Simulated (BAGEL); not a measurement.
**CH3BBrF (SMILES CB(F)Br) at HF/6-31G(d) (density fitting with qzvpp-jkfit, spherical functions)**

What is the energy change on altering one bond length of CH3BBrF at HF/6-31G* (density fitting with qzvpp-jkfit, spherical functions)? 

The calculation is run with BAGEL 1.2.2.

6 further runs of the same task are left out: 4 that didn't finish, 2 set aside as unsound or not needed. Runs told in other sessions of the task aren't counted.

**1. Starting point**

CH3BBrF has 7 atoms, charge 0, and is taken as a singlet. As SMILES, `CB(F)Br`. Geometry: relaxed at PBE0-D4/def2-TZVP.

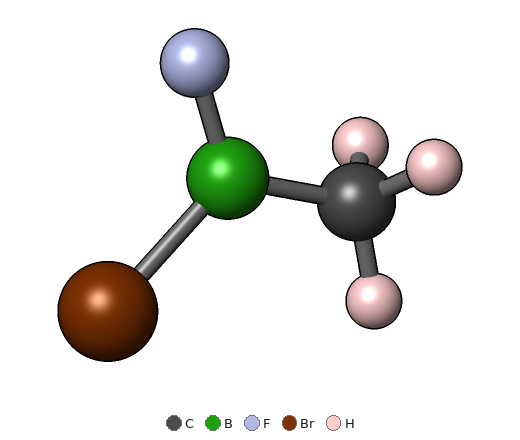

The structure, seen from a chosen angle (carbon dark grey, boron green, fluorine light blue, bromine brown, hydrogen pink).

**2. The energy at HF/6-31G(d) (density fitting with qzvpp-jkfit, spherical functions)**

Input file job.json:

```json
{ "bagel": [

{
  "title": "molecule",
  "basis": "6-31gs.json",
  "df_basis": "qzvpp-jkfit",
  "angstrom": "true",
  "geometry": [
    { "atom": "C", "xyz": [      -0.030200,       0.733400,      -0.071900 ] },
    { "atom": "B", "xyz": [       0.132700,      -0.795400,       0.136500 ] },
    { "atom": "F", "xyz": [       1.023100,      -1.268700,       0.985300 ] },
    { "atom": "Br", "xyz": [      -0.923700,      -2.104500,      -0.798900 ] },
    { "atom": "H", "xyz": [      -0.783100,       0.999600,      -0.810600 ] },
    { "atom": "H", "xyz": [      -0.288900,       1.202500,       0.883700 ] },
    { "atom": "H", "xyz": [       0.931400,       1.165100,      -0.369800 ] }
  ]
},

{
  "title": "hf"
},

{
  "title": "print",
  "file": "orbitals.molden",
  "orbitals": "true"
}

]}
```

The basis set 6-31G* is read from a file made from the Basis Set Exchange's data (not shown).

On the command line:

```console
$ BAGEL_NUM_THREADS=1 BAGEL job.json > job.out
```

The log of the run:

```text
* using 1 threads per process

  ===============================================================
  ===============================================================

  *** Geometry ***

  { "atom" : "C", "xyz" : [     -0.057070,      1.385925,     -0.135871 ] },
  { "atom" : "B", "xyz" : [      0.250767,     -1.503088,      0.257948 ] },
  { "atom" : "F", "xyz" : [      1.933379,     -2.397496,      1.861947 ] },
  { "atom" : "Br", "xyz" : [     -1.745540,     -3.976929,     -1.509702 ] },
  { "atom" : "H", "xyz" : [     -1.479845,      1.888970,     -1.531812 ] },
  { "atom" : "H", "xyz" : [     -0.545942,      2.272396,      1.669951 ] },
  { "atom" : "H", "xyz" : [      1.760091,      2.201720,     -0.698821 ] },

  Number of auxiliary basis functions:      547

  Since a DF basis is specified, we compute 2- and 3-index integrals:
    o Being stored without compression. Storage requirement is 0.028 GB

  Number of basis functions:       80
  Number of electrons      :       58

    * METHOD: MOLECULE                             0.29

  *** RHF ***

  === Nuclear Repulsion ===
   218.1358070550

      * DIIS with orbital gradients will be used.

  === RHF iteration (6-31gs.json) ===
      0      -2735.81624573          0.01567719           0.09
      1      -2735.91349195          0.00898716           0.08
      2      -2735.94561393          0.00140706           0.07
      3      -2735.94690354          0.00038279           0.08
      4      -2735.94699476          0.00007655           0.08
      5      -2735.94700062          0.00001796           0.08
      6      -2735.94700110          0.00000519           0.08
      7      -2735.94700114          0.00000187           0.09
      8      -2735.94700114          0.00000054           0.09
      9      -2735.94700114          0.00000020           0.08
     10      -2735.94700114          0.00000006           0.08
     11      -2735.94700114          0.00000002           0.08
     12      -2735.94700114          0.00000000           0.08
    * SCF iteration converged.

    * Permanent dipole moment:
           (   -0.052699,    -0.756265,    -0.022746) a.u.

    * METHOD: HF                                   1.30

    * METHOD: PRINT                                0.01

  ===============================================================
```

Wall time 1.7 s (1 thread of Arm Neoverse V2, shared host).

**3. The distorted shape, same level**

Input file input.json:

```json
{ "bagel": [

{
  "title": "molecule",
  "basis": "6-31gs.json",
  "df_basis": "qzvpp-jkfit",
  "angstrom": "true",
  "geometry": [
    { "atom": "C", "xyz": [    0.082723,    0.693474,    0.038893 ] },
    { "atom": "B", "xyz": [    0.245623,   -0.835326,    0.247293 ] },
    { "atom": "F", "xyz": [    1.136023,   -1.308626,    1.096093 ] },
    { "atom": "Br", "xyz": [   -0.810777,   -2.144426,   -0.688107 ] },
    { "atom": "H", "xyz": [   -0.783100,    0.999600,   -0.810600 ] },
    { "atom": "H", "xyz": [   -0.175977,    1.162574,    0.994493 ] },
    { "atom": "H", "xyz": [    1.044323,    1.125174,   -0.259007 ] }
  ]
},
{
  "title": "hf"
},
{
  "title": "print",
  "file": "orbitals.molden",
  "orbitals": "true"
}

]}
```

The basis set 6-31G* is read from a file made from the Basis Set Exchange's data (not shown).

On the command line:

```console
$ BAGEL_NUM_THREADS=1 BAGEL input.json > input.out
```

The log of the run:

```text
* using 1 threads per process

  ===============================================================
  ===============================================================

  *** Geometry ***

  { "atom" : "C", "xyz" : [      0.156324,      1.310476,      0.073497 ] },
  { "atom" : "B", "xyz" : [      0.464160,     -1.578537,      0.467316 ] },
  { "atom" : "F", "xyz" : [      2.146772,     -2.472945,      2.071316 ] },
  { "atom" : "Br", "xyz" : [     -1.532146,     -4.052378,     -1.300334 ] },
  { "atom" : "H", "xyz" : [     -1.479845,      1.888970,     -1.531812 ] },
  { "atom" : "H", "xyz" : [     -0.332548,      2.196946,      1.879319 ] },
  { "atom" : "H", "xyz" : [      1.973484,      2.126271,     -0.489452 ] },

  Number of auxiliary basis functions:      547

  Since a DF basis is specified, we compute 2- and 3-index integrals:
    o Being stored without compression. Storage requirement is 0.028 GB

  Number of basis functions:       80
  Number of electrons      :       58

    * METHOD: MOLECULE                             0.28

  *** RHF ***

  === Nuclear Repulsion ===
   217.5170547048

      * DIIS with orbital gradients will be used.

  === RHF iteration (6-31gs.json) ===
      0      -2735.80227588          0.01560360           0.08
      1      -2735.89856419          0.00900136           0.07
      2      -2735.93093385          0.00141210           0.08
      3      -2735.93227592          0.00038082           0.08
      4      -2735.93236610          0.00008073           0.08
      5      -2735.93237288          0.00001942           0.08
      6      -2735.93237348          0.00000510           0.08
      7      -2735.93237352          0.00000168           0.08
      8      -2735.93237353          0.00000055           0.08
      9      -2735.93237353          0.00000020           0.08
     10      -2735.93237353          0.00000006           0.08
     11      -2735.93237353          0.00000002           0.08
     12      -2735.93237353          0.00000001           0.08
    * SCF iteration converged.

    * Permanent dipole moment:
           (   -0.079724,    -0.746107,    -0.049253) a.u.

    * METHOD: HF                                   1.25

    * METHOD: PRINT                                0.01

  ===============================================================
```

Run time: 1.7 s. Hardware: 1 thread of Arm Neoverse V2, shared host.

**4. What came out**

Level: HF/6-31G* (density fitting with qzvpp-jkfit, spherical functions).

| quantity | value |
| --- | --- |
| first shape: total energy | -2735.94700 Eh |
| first shape: dipole moment | 1.93 D |
| first shape: HOMO energy | -11.42 eV |
| first shape: LUMO energy | 3.48 eV |
| first shape: HOMO–LUMO gap | 14.90 eV |
| distorted shape: total energy | -2735.93237 Eh |
| distorted shape: dipole moment | 1.91 D |
| distorted shape: HOMO energy | -11.40 eV |
| distorted shape: LUMO energy | 3.46 eV |
| distorted shape: HOMO–LUMO gap | 14.86 eV |
| energy change with the C1–H5 bond stretched from 1.088 to 1.251 Å | 0.398 eV |

What this shows: With the C1–H5 bond stretched from 1.088 to 1.251 Å the energy rises by 0.40 eV (9.2 kcal/mol). The first shape isn't relaxed at this level, so the change isn't measured from a minimum.
